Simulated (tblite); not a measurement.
# Frequency calculation of BH2F

The run: frequency calculation of BH2F. Method and program: GFN2-xTB harmonic vibrations, gas phase (tblite 0.8.0).

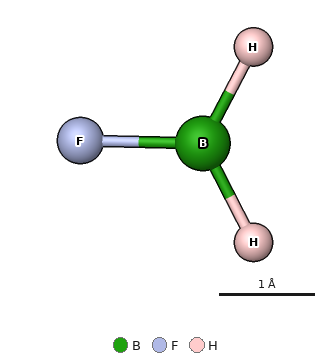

**Figure 1.** The structure as given in the input (ball-and-stick view, seen at a tilt).

**Input**
```
{"job": {"kind": "ir", "xc": "GFN2-xTB", "basis": "xTB"}, "charge": 0, "multiplicity": 1}
B     -0.049166     0.012288    -0.216971
F      1.203740    -0.215527    -0.503344
H     -0.525330     1.001224    -0.627630
H     -0.608776    -0.788439     0.430597
```

The first line tells a small driver script what to run in tblite; the rest is the geometry in Å.

Machine: 1 CPU thread, shared host.

Launched with:
```bash
OMP_NUM_THREADS=1 python <driver script> task.json out
```

**Log**
```
mode    cm-1     km/mol
  1     863.7    168.15
  2     947.6     75.27
  3    1124.3      0.74
  4    1304.6    209.24
  5    2616.6     74.36
  6    2661.8    144.73
ZPE 56.934  H(298)-E 67.219  G(298)-E 0.767 kJ/mol  S 222.88 J/(mol K)
```

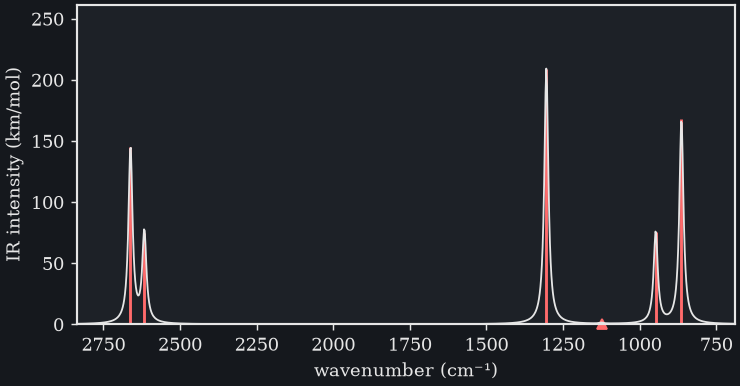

**Figure 2.** Harmonic infrared spectrum, unscaled: sticks (degenerate modes added up, dark ones marked on the axis) with a Lorentzian envelope of 16 cm⁻¹ full width, scaled to the tallest stick. 6 modes from 864 to 2662 cm⁻¹, none imaginary. The strongest line is at 1305 cm⁻¹ (209 km/mol). All modes, in cm⁻¹ (km/mol): 864 (168), 948 (75), 1124 (0.7), 1305 (209), 2617 (74), 2662 (145).

**Summary**

| quantity | value |
| --- | --- |
| outcome | converged |
| total energy | −191.1586 eV |
| zero-point energy | 13.6080 kcal/mol |
| peak memory | 0.19 GiB |

The GFN2-xTB harmonic vibrations run behind this (4 atoms in its input) took 0.08 s of wall time on one thread of Intel Xeon at 2.6 GHz. The machine was shared with other jobs.
